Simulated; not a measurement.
# Al₂InAs₃: geometry relaxation

The run: geometry relaxation of Al₂InAs₃ (I-4m2, 6 atoms in the cell). Method and program: DFT, PBE, plane waves, PAW.

The structure was made by a generator, so it may or may not be a known phase. The run did not end well.

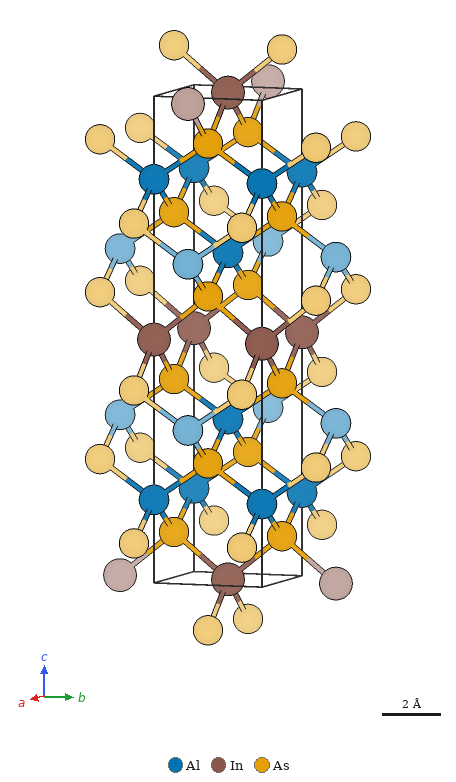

*The input geometry (ball-and-stick view of the cell 2 times as large as that of the calculation, set on its symmetry axes, seen slightly off an axis; neighbours outside the cell are drawn fainter). An atom can appear more than once, as a periodic image.*

What the run reported

```tsv
quantity	value
outcome	stopped at the time limit
space group (tolerance 0.01 Å)	I-4m2 (119)
hardware	4 threads of Arm Neoverse V2, 24 GiB of memory available, shared host
wall time	1.9 min (CPU time 7.6 min)
peak memory	2 GiB
```

Diagnosis

Settings chosen away from the usual ones: crystal.symmetry set to {"detect": false}; scf.convergence.dr2_threshold set to 1e-06. The run was cut off by its time limit, so the output is incomplete. Notes on the run: the SCF threshold is loose for the printed forces; the SCF threshold is looser than advised for the printed stress.

Input file
```yaml
crystal:
  lattice:
    - [-2.0115607267, 2.0115607267, 8.551438125]
    - [2.0115607267, -2.0115607267, 8.551438125]
    - [2.0115607267, 2.0115607267, -8.551438125]
  atoms:
    - { symbol: Al, position: [0.829235606, 0.829235606, 0.0] }
    - { symbol: Al, position: [0.170764394, 0.170764394, 0.0] }
    - { symbol: In, position: [0.5, 0.5, 0.0] }
    - { symbol: As, position: [0.4070555293, 0.9070555293, 0.5] }
    - { symbol: As, position: [0.0929444707, 0.5929444707, 0.5] }
    - { symbol: As, position: [0.75, 0.25, 0.5] }
  symmetry: { detect: false }
basis:
  ecutwfc: 420
kpoints:
  mp_grid: { grid: [10, 10, 10] }
hamiltonian:
  xc: pbe
scf:
  occupations: { method: gaussian, width: 0.02 }
  convergence: { dr2_threshold: 1.0e-06 }
output:
  forces: true
  eigenvalues: true
  stress: true
relax:
  adjacent_minimum: "off"
  f_tol: 0.01
  max_steps: 30
  cell: { stress_tol: 0.1, fix: [volume] }
```

Run as:
```bash
dft run input.yaml --threads 4 --pin off --max-ram 8192MiB --backend cpu --events-out ev --progress --plain --runs-dir out
```

The program's output
```
Warning: scf.convergence.dr2_threshold = 1e-6 eV is looser than this run's default, which is 1e-7 eV or tighter. The error in the forces grows as the threshold's square root, so leave the key out unless less accurate forces are enough
Warning: relax.cell: scf.convergence.dr2_threshold = 1e-6 eV is looser than the 2.4e-9 eV advised for a relaxation that steers and ends on the stress (1e-10 eV for each atom of the cell: 6, times the square of relax.cell.stress_tol = 0.1 GPa over its default 0.05). What an SCF threshold leaves in a stress goes as its square root, and in the free energy as the threshold itself, and one threshold admits the most on a small cell: of the crystals measured, under no hybrid functional and no lock of the moments, on runs that ended without the residual-converged pass, on stresses that held no estimate of that error, the worst erred by over 100 MPa in a component at 1e-7 eV an atom and by under 5 at 1e-10. Set scf.convergence.dr2_threshold to 2.4e-9 eV or tighter. The threshold is an SCF's pass mark: one that does not reach it within its budget of iterations ends unconverged, or closes short of it on a stop that the run arms, and scf.convergence.dr2_threshold's page says what that costs each kind of run
basis.fft_grid_basis auto: the FFT boxes are laid along the combinations [[1, 0, 1], [0, 1, 1], [0, 0, 1]] of the cell's own vectors, 4.023, 4.023 and 9.012 Å long. The dense box has 27×27×64 points. Along the cell's own vectors, as sized, it would have 64×64×64, 5.62 times as many. Of the 8 symmetry operations that the crystal satisfies within crystal.symmetry.tolerance (time reversal apart; of a slab, those that keep its plane) the dense box along the cell's own vectors carries 8, and the one as laid loses 6 of those. basis.fft_grid_basis: typed keeps the cell's own vectors: state it where this run's energies or levels are differenced outside the engine with another run's, or held beside a run that keeps those vectors.
the start keeps a symmetry that the run doesn't impose, so 6 atoms are moved at random by 1.00e-2 Å, to let the relaxation leave a saddle point. relax.escape_saddle: false keeps them in place
Engine: dft, aarch64-unknown-linux-gnu
Pseudopotentials: kind: paw
Pseudopotential: Al, paw, valence charge 3, recommended cutoff 420 eV (normal), Al.paw
Pseudopotential: In, paw, valence charge 13, recommended cutoff 420 eV (normal), In.paw
Pseudopotential: As, paw, valence charge 15, recommended cutoff 420 eV (normal), As.paw
Functional definition: PBE
  parameter kappa = 0.804
  parameter beta = 0.06672455060314922
  exchange = pbe_x(kappa = kappa, mu = beta*pi^2/3)
  correlation = pbe_c(beta = beta)
Crystal: 6 atoms, lattice volume = 138.409 Å³
Basis set: ecut = 420 eV, 2705 PW (Γ), FFT grids on a1+a3, a2+a3, a3, exchange–correlation on 54×54×128 points (8 copies of the dense FFT grid, shifted against one another)
Bands: 39, of which v1, the nominal top of the filled ones, is band 32 counted from 1 (31 counted from 0)
Symmetry: 1 space group operations
k-points: 504 of 1000 (time reversal used)
Non-local potential: Al, projectors of the file, l = 0: 2, l = 1: 2, l = 2: 1
Non-local potential: In, projectors of the file, l = 0: 2, l = 1: 2, l = 2: 2, l = 3: 2
Non-local potential: As, projectors of the file, l = 0: 2, l = 1: 2, l = 2: 3, l = 3: 1
PAW form: soft (Blöchl's): semilocal exchange-correlation on the pseudo side does not see the compensation charge
PAW one-centre angular grid: Al, 110 points (default); XC on 64 Gauss nodes
PAW one-centre angular grid: In, 590 points (default); XC on 64 Gauss nodes
PAW one-centre angular grid: As, 590 points (default); XC on 64 Gauss nodes
Initial density: superposition of atomic densities (neutral atoms: chi_scale 0, normalization atom), corrected by the library's trained network
Initial wavefunctions: pseudopotential atomic-orbital guess
Functional: x = pbe(κ = 0.804, μ = 0.2195149727645171), c = pbe(β = 0.06672455060314922)
SCF iter   1: F=—  HF=-21243.334119 eV  |F-HF|=—  |Δ(HF+E_count)|=         —  Δρ=1.61e-3  dr2=6.55e-3  ethr=1.77e-3  ⟨swp⟩=7.6  Hψ=87085  notcnv=0  defer=6
preconditioner: auto → Resta (q_TF=auto, 2.399 Å⁻¹)  ε∞=3.6  [insulator: Δε(μ)=1.298 eV  Ē_g=11.468 eV  σ=0.020 eV  W_gap=1.00  n_scr=34 (ndim 8)  ℏωp=18.4 eV  f_vac=0.019  D(μ)=0.00/eV (n_scr^D=0)  ε∞_Penn≈3.6]
SCF iter   2: F=—  HF=-21243.331748 eV  |F-HF|=—  |Δ(HF+E_count)|=   2.37e-3  Δρ=8.17e-4  dr2=1.67e-3  ethr=1.02e-5  ⟨swp⟩=2.0  Hψ=32047  notcnv=0  defer=938
SCF iter   3: F=—  HF=-21243.331526 eV  |F-HF|=—  |Δ(HF+E_count)|=   2.23e-4  Δρ=2.33e-4  dr2=1.62e-4  ethr=2.61e-6  ⟨swp⟩=2.0  Hψ=27084  notcnv=0  defer=938
SCF iter   4: F=—  HF=-21243.331506 eV  |F-HF|=—  |Δ(HF+E_count)|=   1.93e-5  Δρ=9.49e-5  dr2=2.05e-5  ethr=2.52e-7  ⟨swp⟩=2.0  Hψ=34642  notcnv=0  defer=938
SCF iter   5: F=—  HF=-21243.331519 eV  |F-HF|=—  |Δ(HF+E_count)|=   1.26e-5  Δρ=3.63e-5  dr2=2.57e-6  ethr=3.20e-8  ⟨swp⟩=2.0  Hψ=34353  notcnv=0  defer=938
SCF iter   6: F=-21243.331522 eV  HF=-21243.331522 eV  |F-HF|=7.52e-8  |Δ(HF+E_count)|=   2.78e-6  Δρ=1.15e-5  dr2=2.34e-7  ethr=1.56e-9  ⟨swp⟩=8.6  Hψ=89448  notcnv=0
SCF 1 converged in 6 iterations: F = -21243.331522 eV  dr2 = 2.34e-7
  greatest PAW one-centre occupation: 0.999 electrons in one spin orbital (limit 2), on the As atom at site 4 (counted from 0), in its partial waves of l = 2
relax step   1: F+E_penalty+E_count = -21243.33152171 eV  Δ(F+E_penalty+E_count) = +0.000e0 eV  max|allowed force component| = 1.640e-1 eV/Å  Δτ_max = 0.0000 Å  P = +7.036 GPa  Ω = 138.409 Å³  fix = [volume]  reactions: volume +7.036 GPa  (6 SCF iters, accepted)
Initial density: handed on by an earlier stage of this run
Initial wavefunctions: those handed on with the density
iter 1 solved again at ethr=4.87e-7 eV; its pass at ethr=3.10e-3 eV (dr2=3.11e-4 eV) is discarded
SCF iter   1: F=—  HF=-21243.333678 eV  |F-HF|=—  |Δ(HF+E_count)|=         —  Δρ=5.07e-4  dr2=3.45e-4  ethr=4.87e-7  ⟨swp⟩=2.1  Hψ=88557  notcnv=0
preconditioner: auto → Resta (q_TF=auto, 2.399 Å⁻¹)  ε∞=3.6  [insulator: Δε(μ)=1.329 eV  Ē_g=11.466 eV  σ=0.020 eV  W_gap=1.00  n_scr=34 (ndim 8)  ℏωp=18.4 eV  f_vac=0.016  D(μ)=0.00/eV (n_scr^D=0)  ε∞_Penn≈3.6]
SCF iter   2: F=—  HF=-21243.333620 eV  |F-HF|=—  |Δ(HF+E_count)|=   5.71e-5  Δρ=2.61e-4  dr2=6.98e-5  ethr=4.87e-7  ⟨swp⟩=2.0  Hψ=26689  notcnv=0
SCF iter   3: F=—  HF=-21243.333616 eV  |F-HF|=—  |Δ(HF+E_count)|=   4.56e-6  Δρ=5.49e-5  dr2=3.74e-6  ethr=1.09e-7  ⟨swp⟩=2.1  Hψ=24296  notcnv=0
```

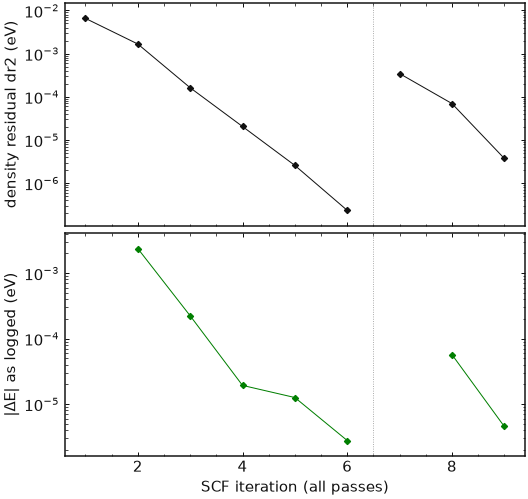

*Convergence of the self-consistent field: density residual dr2 and size of the energy change against the SCF iteration. Dotted lines part the SCF passes that the log prints in full.*
